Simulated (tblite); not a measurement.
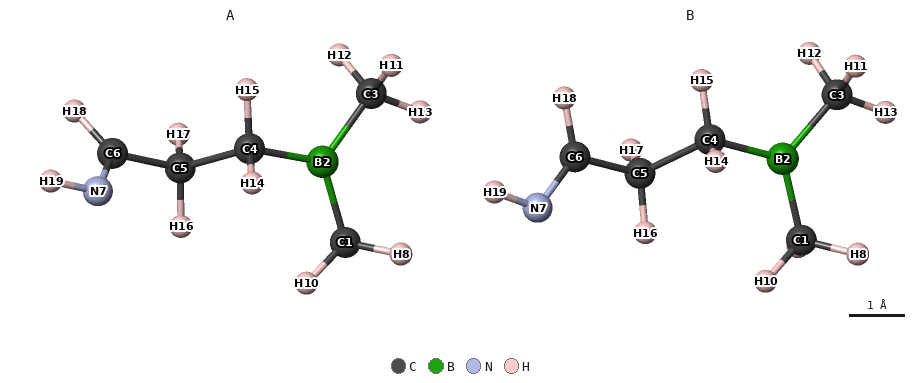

Two geometries of C₅H₁₂BN, drawn at one scale. One is the start of a relaxation, the other its converged end. A ball-and-stick model, seen at a tilt.

Method: GFN2-xTB geometry optimisation, gas phase (tblite 0.8.0). 

Q: Which of the two is the end point?

A: Structure B is the relaxed one. Over 87 geometry steps the energy falls by 0.289 eV. An H atom moves most after the best rigid fit: 0.88 Å. Largest moves by element: H 0.88 Å, N 0.62 Å, C 0.20 Å, B 0.07 Å. Near-neighbour distances that change, for instance: C–H 1.122 → 1.087 Å, C–N 1.287 → 1.254 Å, B–C 1.604 → 1.588 Å, C–H 1.107 → 1.093 Å. Bond angles that change, for instance: N–C–H 119.6° → 124.6°, C–C–H 119.3° → 114.7°, H–C–H 109.9° → 105.5°. Groups turn about C–C by about 55°. Cost: 0.52 s on 1 thread of Arm Neoverse V1, with other jobs on the host.
